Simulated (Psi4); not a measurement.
**CH4GaO: energy and gradient calculation**

System: CH4GaO, multiplicity 2, SMILES C[O][GaH].
Method: HF/def2-TZVPP, UHF (Psi4 1.11).

The geometry comes from this level: PBE0-D4/def2-TZVP.

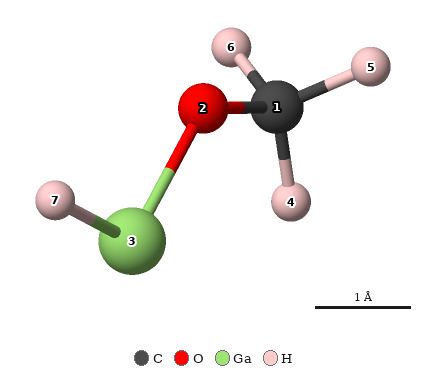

Figure 1. The input geometry (ball-and-stick view, seen at a tilt; atoms are numbered from 1 in the order of the input). Sticks mark near contacts. Bond lengths as drawn: C–H 1.10 Å, C–O 1.40 Å, Ga–H 1.60 Å and Ga–O 1.79 Å.

The input (run.py)
```python
import psi4

psi4.set_memory(1600000000)
psi4.set_num_threads(1)
psi4.core.set_output_file('ch4gao.out', False)

molecule = psi4.geometry("""
0 2
C     -0.579900     0.843500    -0.069000
O      0.330900    -0.104600     0.414200
Ga     0.839900    -1.651900    -0.329800
H     -1.018700     0.567700    -1.036200
H     -0.081800     1.811900    -0.190000
H     -1.399300     0.973100     0.646800
H      1.908900    -2.439800     0.564100
units angstrom
symmetry c1
""")

psi4.set_options({
    'basis': 'def2-TZVPP',
    'reference': 'uhf',
    'scf_type': 'df',
    'guess': 'sadno',
})

result = psi4.gradient("hf")
print('gradient / Eh bohr^-1')
print(result.np.round(6))
for k, v in sorted(psi4.core.scalar_variables().items()):
    print(f'{k:45s} {v:18.10f}')
```

Run as:
```bash
python run.py
```

Log
```
gradient() will perform analytic gradient computation.

   => Loading Basis Set <=

    Name: DEF2-TZVPP
    Role: ORBITAL
    Keyword: BASIS

         ---------------------------------------------------------
                                   SCF
                              UHF Reference
                        1 Threads,   1525 MiB Core
         ---------------------------------------------------------

  ==> Geometry <==

    Molecular point group: c1
    Full point group: C1

    Geometry (in Angstrom), charge = 0, multiplicity = 2:

       Center              X                  Y                   Z               Mass
    ------------   -----------------  -----------------  -----------------  -----------------
         C           -1.130945044213     1.878540401709     0.098901733312    12.000000000000
         O           -0.220145044213     0.930440401709     0.582101733312    15.994914619570
         GA           0.288854955787    -0.616859598291    -0.161898266688    68.925573500000
         H           -1.569745044213     1.602740401709    -0.868298266688     1.007825032230
         H           -0.632845044213     2.846940401709    -0.022098266688     1.007825032230
         H           -1.950345044213     2.008140401709     0.814701733312     1.007825032230
         H            1.357854955787    -1.404759598291     0.732001733312     1.007825032230

  Running in c1 symmetry.

  Rotational constants: A =      1.71825  B =      0.12891  C =      0.12268 [cm^-1]
  Rotational constants: A =  51511.86990  B =   3864.66153  C =   3677.73025 [MHz]
  Nuclear repulsion =  168.800245566799077

  Charge       = 0
  Multiplicity = 2
  Electrons    = 49
  Nalpha       = 25
  Nbeta        = 24

  ==> Algorithm <==

  SCF Algorithm Type is DF.
  DIIS enabled.
  MOM disabled.
  Fractional occupation disabled.
  Guess Type is SADNO.
  Energy threshold   = 1.00e-08
  Density threshold  = 1.00e-08
  Integral threshold = 1.00e-12

  ==> Primary Basis <==

  Basis Set: DEF2-TZVPP
    Blend: DEF2-TZVPP
    Number of shells: 62
    Number of basis functions: 166
    Number of Cartesian functions: 187
    Spherical Harmonics?: true
    Max angular momentum: 3

   => Loading Basis Set <=

    Name: (DEF2-TZVPP AUX)
    Role: JKFIT
    Keyword: DF_BASIS_SCF

  ==> Integral Setup <==

  DFHelper Memory: AOs need 0.105 GiB; user supplied 1.118 GiB.
  SCF_SUBTYPE=INCORE selected. In-core MEM_DF algorithm will be used.
  Using in-core AOs.

  ==> MemDFJK: Density-Fitted J/K Matrices <==

    J tasked:                   Yes
    K tasked:                   Yes
    wK tasked:                   No
    Memory [MiB]:              1144
    Algorithm:                 Core
    Schwarz Cutoff:           1E-12
    Mask sparsity (%):       4.1298
    Fitting Condition:        1E-10

   => Auxiliary Basis Set <=

  Basis Set: (DEF2-TZVPP AUX)
    Blend: DEF2-UNIVERSAL-JKFIT
    Number of shells: 134
    Number of basis functions: 490
    Number of Cartesian functions: 633
    Spherical Harmonics?: true
    Max angular momentum: 5

  Minimum eigenvalue in the overlap matrix is 5.4842049242E-04.
  Reciprocal condition number of the overlap matrix is 7.3969894782E-05.
    Using symmetric orthogonalization.

  ==> Pre-Iterations <==

   -------------------------------------------------------
    Irrep   Nso     Nmo     Nalpha   Nbeta   Ndocc  Nsocc
   -------------------------------------------------------
     A        166     166      25      24      24       1
   -------------------------------------------------------
    Total     166     166      25      24      24       1
   -------------------------------------------------------

  ==> Iterations <==

                           Total Energy        Delta E     RMS |[F,P]|

   @DF-UHF iter   1: -2034.22415479917072   -2.03422e+03   1.89986e-02 DIIS/ADIIS
   @DF-UHF iter   2: -1969.97529141021982    6.42489e+01   6.90938e-02 DIIS/ADIIS
   @DF-UHF iter   3: -2036.70279940582759   -6.67275e+01   1.01930e-02 DIIS/ADIIS
   @DF-UHF iter   4: -2037.87803529955590   -1.17524e+00   5.74018e-03 DIIS/ADIIS
   @DF-UHF iter   5: -2038.30788433903012   -4.29849e-01   1.25951e-03 DIIS/ADIIS
   @DF-UHF iter   6: -2038.32870607661835   -2.08217e-02   3.86710e-04 DIIS/ADIIS
   @DF-UHF iter   7: -2038.33272081222049   -4.01474e-03   1.79332e-04 DIIS/ADIIS
   @DF-UHF iter   8: -2038.33419627053513   -1.47546e-03   7.68464e-05 DIIS
   @DF-UHF iter   9: -2038.33456554495319   -3.69274e-04   3.90410e-05 DIIS
   @DF-UHF iter  10: -2038.33465261406695   -8.70691e-05   1.82997e-05 DIIS
   @DF-UHF iter  11: -2038.33467910673721   -2.64927e-05   7.52788e-06 DIIS
   @DF-UHF iter  12: -2038.33468313779258   -4.03106e-06   2.75976e-06 DIIS
   @DF-UHF iter  13: -2038.33468363026736   -4.92475e-07   1.12952e-06 DIIS
   @DF-UHF iter  14: -2038.33468371271897   -8.24516e-08   4.00375e-07 DIIS
   @DF-UHF iter  15: -2038.33468372253196   -9.81299e-09   1.37585e-07 DIIS
   @DF-UHF iter  16: -2038.33468372357584   -1.04387e-09   4.93606e-08 DIIS
   @DF-UHF iter  17: -2038.33468372369339   -1.17552e-10   1.98454e-08 DIIS
   @DF-UHF iter  18: -2038.33468372371294   -1.95541e-11   7.74592e-09 DIIS
  Energy and wave function converged.

  ==> Post-Iterations <==

   @Spin Contamination Metric:   1.047139138E-02
   @S^2 Expected:                7.500000000E-01
   @S^2 Observed:                7.604713914E-01
   @S   Expected:                5.000000000E-01
   @S   Observed:                5.000000000E-01

    Orbital Energies [Eh]
    ---------------------

    Alpha Occupied:

       1A   -378.820145     2A    -48.170572     3A    -42.498873
       4A    -42.497709     5A    -42.495572     6A    -20.528069
       7A    -11.261806     8A     -6.401518     9A     -4.495569
      10A     -4.493383    11A     -4.487818    12A     -1.323339
      13A     -1.206296    14A     -1.205518    15A     -1.202574
      16A     -1.199814    17A     -1.191560    18A     -0.898861
      19A     -0.649633    20A     -0.604746    21A     -0.597379
      22A     -0.516369    23A     -0.454343    24A     -0.427611
      25A     -0.317294

    Alpha Virtual:

      26A      0.041529    27A      0.118181    28A      0.157368
      29A      0.185815    30A      0.235285    31A      0.241056
      32A      0.255005    33A      0.266992    34A      0.280272
      35A      0.298424    36A      0.308842    37A      0.327282
      38A      0.352914    39A      0.378800    40A      0.378851
      41A      0.428671    42A      0.433479    43A      0.486939
      44A      0.524587    45A      0.600730    46A      0.624924
      47A      0.644334    48A      0.647154    49A      0.689965
      50A      0.711176    51A      0.776304    52A      0.835183
      53A      0.854968    54A      0.890303    55A      0.934818
      56A      0.936161    57A      0.968415    58A      0.986532
      59A      1.015562    60A      1.038784    61A      1.074666
      62A      1.077117    63A      1.089799    64A      1.145526
      65A      1.157539    66A      1.159975    67A      1.202103
      68A      1.220188    69A      1.234142    70A      1.286986
      71A      1.308967    72A      1.367027    73A      1.375279
      74A      1.395939    75A      1.399636    76A      1.510011
      77A      1.553396    78A      1.601350    79A      1.631760
      80A      1.666734    81A      1.672270    82A      1.697499
      83A      1.783320    84A      2.023237    85A      2.038315
      86A      2.137723    87A      2.229119    88A      2.360752
      89A      2.446041    90A      2.545227    91A      2.561804
      92A      2.576637    93A      2.604036    94A      2.618266
      95A      2.659181    96A      2.722042    97A      2.831810
      98A      2.841726    99A      2.893598   100A      2.940990
     101A      3.119583   102A      3.121946   103A      3.167138
     104A      3.220037   105A      3.231409   106A      3.253860
     107A      3.275059   108A      3.355652   109A      3.446826
     110A      3.526744   111A      3.569690   112A      3.595166
     113A      3.628180   114A      3.632967   115A      3.663571
     116A      3.669771   117A      3.741054   118A      3.746604
     119A      3.841128   120A      3.842801   121A      3.929690
     122A      3.930325   123A      3.973495   124A      4.002085
     125A      4.066287   126A      4.101516   127A      4.129356
     128A      4.168169   129A      4.207774   130A      4.269240
     131A      4.348597   132A      4.352828   133A      4.410361
     134A      4.531593   135A      4.531785   136A      4.561126
     137A      4.583671   138A      4.800735   139A      4.832764
     140A      4.853491   141A      4.922289   142A      5.180960
     143A      5.301629   144A      5.321499   145A      5.328802
     146A      5.361445   147A      5.511766   148A      5.649216
     149A      5.651823   150A      5.727976   151A      5.741016
     152A      5.815139   153A      5.911118   154A      5.948421
     155A      6.122456   156A      6.126961   157A      6.432227
     158A      6.557612   159A      6.636809   160A      7.066013
     161A      7.205109   162A      7.463451   163A      7.562200
     164A      7.711602   165A     24.631903   166A     45.476030

    Beta Occupied:

       1A   -378.818312     2A    -48.169358     3A    -42.498891
       4A    -42.495778     5A    -42.495246     6A    -20.524463
       7A    -11.261963     8A     -6.396901     9A     -4.493876
      10A     -4.488823    11A     -4.486272    12A     -1.314303
      13A     -1.203982    14A     -1.203632    15A     -1.201951
      16A     -1.197508    17A     -1.189311    18A     -0.897299
      19A     -0.631674    20A     -0.604714    21A     -0.592403
      22A     -0.471020    23A     -0.428482    24A     -0.426927

    Beta Virtual:

      25A      0.031334    26A      0.067034    27A      0.133915
      28A      0.168606    29A      0.201381    30A      0.237475
      31A      0.248686    32A      0.263169    33A      0.275323
      34A      0.286364    35A      0.325512    36A      0.327549
      37A      0.357611    38A      0.367168    39A      0.393685
      40A      0.394227    41A      0.436475    42A      0.451475
      43A      0.490297    44A      0.540699    45A      0.607526
      46A      0.632716    47A      0.644314    48A      0.662334
      49A      0.691391    50A      0.717624    51A      0.781738
      52A      0.843841    53A      0.861013    54A      0.901971
      55A      0.942440    56A      0.947461    57A      0.978331
      58A      1.010585    59A      1.032527    60A      1.056494
      61A      1.078406    62A      1.094442    63A      1.102766
      64A      1.162058    65A      1.164060    66A      1.166828
      67A      1.212846    68A      1.230665    69A      1.239719
      70A      1.289979    71A      1.312367    72A      1.370994
      73A      1.378987    74A      1.410866    75A      1.413466
      76A      1.515934    77A      1.554499    78A      1.603486
      79A      1.640404    80A      1.667060    81A      1.677438
      82A      1.701560    83A      1.783946    84A      2.024853
      85A      2.038602    86A      2.141285    87A      2.235756
      88A      2.362399    89A      2.449803    90A      2.552001
      91A      2.567626    92A      2.584148    93A      2.607910
      94A      2.627634    95A      2.668605    96A      2.729098
      97A      2.831895    98A      2.863148    99A      2.895252
     100A      2.941576   101A      3.119558   102A      3.123581
     103A      3.167509   104A      3.220064   105A      3.231980
     106A      3.255934   107A      3.275394   108A      3.358677
     109A      3.447577   110A      3.530403   111A      3.579749
     112A      3.604631   113A      3.630140   114A      3.633007
     115A      3.669048   116A      3.674003   117A      3.748521
     118A      3.749552   119A      3.852336   120A      3.856844
     121A      3.929859   122A      3.931604   123A      3.982709
     124A      4.004000   125A      4.066763   126A      4.102354
     127A      4.133783   128A      4.176594   129A      4.223274
     130A      4.283308   131A      4.349101   132A      4.353011
     133A      4.410380   134A      4.531858   135A      4.533309
     136A      4.564148   137A      4.584639   138A      4.807335
     139A      4.832901   140A      4.854882   141A      4.923806
     142A      5.182036   143A      5.302163   144A      5.322146
     145A      5.329269   146A      5.361958   147A      5.512492
     148A      5.649680   149A      5.652018   150A      5.730609
     151A      5.743699   152A      5.818196   153A      5.911319
     154A      5.950225   155A      6.124285   156A      6.129368
     157A      6.432896   158A      6.560855   159A      6.638441
     160A      7.072092   161A      7.211979   162A      7.465312
     163A      7.567119   164A      7.716224   165A     24.631821
     166A     45.477978

    Final Occupation by Irrep:
              A
    DOCC [    24 ]
    SOCC [     1 ]
    NA   [    25 ]
    NB   [    24 ]

  @DF-UHF Final Energy: -2038.33468372371294

   => Energetics <=

    Nuclear Repulsion Energy =            168.8002455667990773
    One-Electron Energy =               -3178.8304032984715377
    Two-Electron Energy =                 971.6954740079593194
    Total Energy =                      -2038.3346837237129421

  UHF NO Occupations:
  HONO-2 :   23  A 1.9993889
  HONO-1 :   24  A 1.9957538
  HONO-0 :   25  A 1.0000000
  LUNO+0 :   26  A 0.0042462
  LUNO+1 :   27  A 0.0006111
  LUNO+2 :   28  A 0.0002414
  LUNO+3 :   29  A 0.0000723

Computation Completed

Properties will be evaluated at   0.000000,   0.000000,   0.000000 [a0]

Properties computed using the SCF density matrix

 Multipole Moments:

 ------------------------------------------------------------------------------------
     Multipole            Electronic (a.u.)      Nuclear  (a.u.)        Total (a.u.)
 ------------------------------------------------------------------------------------

 L = 1.  Multiply by 2.5417464519 to convert [e a0] to [Debye]
 Dipole X            :          4.2704549           -4.5115457           -0.2410907
 Dipole Y            :         -8.9411155            8.7781174           -0.1629981
 Dipole Z            :         -2.2182973            1.6774814           -0.5408159
 Magnitude           :                                                    0.6141457

 ------------------------------------------------------------------------------------

	total time  =          2 seconds =       0.03 minutes

         ------------------------------------------------------------
                                   SCF GRAD
         ------------------------------------------------------------

  ==> Geometry <==

    Molecular point group: c1
    Full point group: C1

    Geometry (in Angstrom), charge = 0, multiplicity = 2:

       Center              X                  Y                   Z               Mass
    ------------   -----------------  -----------------  -----------------  -----------------
         C           -1.130945044213     1.878540401709     0.098901733312    12.000000000000
         O           -0.220145044213     0.930440401709     0.582101733312    15.994914619570
         GA           0.288854955787    -0.616859598291    -0.161898266688    68.925573500000
         H           -1.569745044213     1.602740401709    -0.868298266688     1.007825032230
         H           -0.632845044213     2.846940401709    -0.022098266688     1.007825032230
         H           -1.950345044213     2.008140401709     0.814701733312     1.007825032230
         H            1.357854955787    -1.404759598291     0.732001733312     1.007825032230

  Nuclear repulsion =  168.800245566799077

  ==> Basis Set <==

  Basis Set: DEF2-TZVPP
    Blend: DEF2-TZVPP
    Number of shells: 62
    Number of basis functions: 166
    Number of Cartesian functions: 187
    Spherical Harmonics?: true
    Max angular momentum: 3

  ==> DFJKGrad: Density-Fitted SCF Gradients <==

    Gradient:                    1
    J tasked:                  Yes
    K tasked:                  Yes
    wK tasked:                  No
    Integrals threads:           1
    Memory [MiB]:             1144
    Schwarz Cutoff:          1E-12
    Fitting Condition:       1E-10

   => Auxiliary Basis Set <=

  Basis Set: (DEF2-TZVPP AUX)
    Blend: DEF2-UNIVERSAL-JKFIT
    Number of shells: 134
    Number of basis functions: 490
    Number of Cartesian functions: 633
    Spherical Harmonics?: true
    Max angular momentum: 5

  -Total Gradient:
     Atom            X                  Y                   Z
    ------   -----------------  -----------------  -----------------
       1       -0.001388834576    -0.001028274576    -0.003194311426
       2        0.005711103108    -0.000084031582     0.008844062014
       3       -0.000536353606    -0.005225006626    -0.006059576616
       4       -0.002973486755    -0.001174696547    -0.005846217742
       5        0.003473072673     0.006479254002    -0.000583206028
       6       -0.005352133148     0.000878631942     0.005002334576
       7        0.001066632308     0.000154123334     0.001836915211

	total time  =          2 seconds =       0.03 minutes
```

Standard output
```
gradient / Eh bohr^-1
[[-1.389e-03 -1.028e-03 -3.194e-03]
 [ 5.711e-03 -8.400e-05  8.844e-03]
 [-5.360e-04 -5.225e-03 -6.060e-03]
 [-2.973e-03 -1.175e-03 -5.846e-03]
 [ 3.473e-03  6.479e-03 -5.830e-04]
 [-5.352e-03  8.790e-04  5.002e-03]
 [ 1.067e-03  1.540e-04  1.837e-03]]
CURRENT ENERGY                                  -2038.3346837237
CURRENT REFERENCE ENERGY                        -2038.3346837237
DD SOLVATION ENERGY                                 0.0000000000
HF KINETIC ENERGY                                2038.1515251163
HF POTENTIAL ENERGY                             -4076.4862088400
HF TOTAL ENERGY                                 -2038.3346837237
HF VIRIAL RATIO                                     2.0000898651
NUCLEAR REPULSION ENERGY                          168.8002455668
ONE-ELECTRON ENERGY                             -3178.8304032985
PCM POLARIZATION ENERGY                             0.0000000000
PE ENERGY                                           0.0000000000
SCF ITERATION ENERGY                            -2038.3346837237
SCF ITERATIONS                                     18.0000000000
SCF TOTAL ENERGY                                -2038.3346837237
TWO-ELECTRON ENERGY                               971.6954740080
```

Key numbers

```csv
quantity,value
outcome,converged
total energy,−2038.334684 hartree
basis functions,166
largest force,0.541 eV/Å
⟨S²⟩,0.760
dipole moment,1.56 D
hardware,"1 thread of Intel Xeon (Granite Rapids), 64 GiB of memory available, shared host"
wall time,4.8 s
peak memory,0.34 GiB
```
